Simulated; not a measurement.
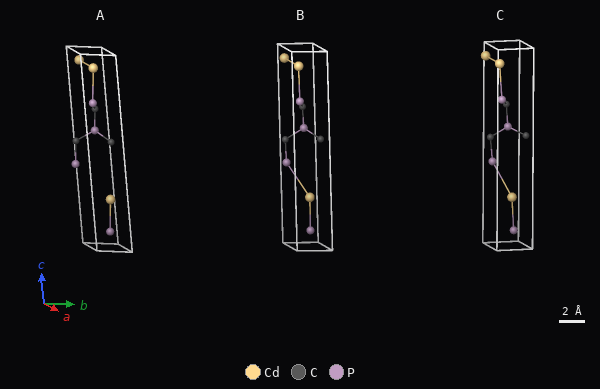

3 geometries from one relaxation of solid CdP2C (a generated structure, set up in P1), in shuffled order. The picture is a ball-and-stick view of the cell of the calculation, reduced to other axes, seen slightly off an axis. Lengths and directions refer to the drawn axes.

Case: shaken.

The calculation used DFT, PBEsol, plane waves, PAW. (plane-wave cutoff 420 eV; k-point mesh 8 × 8 × 8; occupations fermi dirac; smearing width 0.05 eV; no spin polarisation; cell and atoms relaxed; force threshold 0.01 eV/Å; at most 120 steps)

> Put them in the order of the run, from the start to the converged end.

C, B, A. They are steps 0, 4, 16, at +67.9 meV per atom, +12.1 meV per atom relative to the last. The largest move relative to the cell is that of a Cd atom, 0.91 Å roughly along [−1 2 0]. By element the largest moves are Cd 0.91 Å, P 0.81 Å, C 0.42 Å. The volume changes by −2.6 %, with a 2.871 → 2.870 Å (0.0 %), b 2.898 → 2.870 Å (−1.0 %), c 16.783 → 16.624 Å (−0.9 %), α 85.4° → 94.9°, β 89.1° → 90.0°, γ 60.6° → 60.0°. Among the contacts that change: Cd–P 3.045 → 3.980 Å, Cd–P 3.116 → 3.979 Å, Cd–P 3.299 → 4.040 Å, Cd–P 3.353 → 4.040 Å. Bond angles that change, for instance: Cd–P–Cd 148.0° → 179.9°, P–C–P 113.1° → 105.3°, C–P–C 113.1° → 105.3°. The space group (tolerance 0.01 Å) goes from P1 (No. 1) to R3m (No. 160). The energy falls by 67.9 meV per atom in 13 accepted moves (16 points after the start). The largest force component goes from 2.2 to 0.0054 eV/Å. The pressure goes from −1.62 to 0.00 GPa. The SCF was repeated 3 times at an unchanged geometry on a basis and grid sized afresh for the cell, which shifted the energy by 0.7 meV per atom at most.

Timing: the PBEsol relaxation behind this (8 atoms in its input) took 6.6 min of wall time on 4 threads of Intel Xeon Platinum 8259CL (Skylake/Cascade Lake), with a peak memory of 1.2 GiB. Command: `dft run input.yaml --threads 4 --pin off --max-ram 4608MiB --backend cpu --events-out ev --progress --plain --runs-dir out`. The host was shared, so the time is rough. The program was a development build.
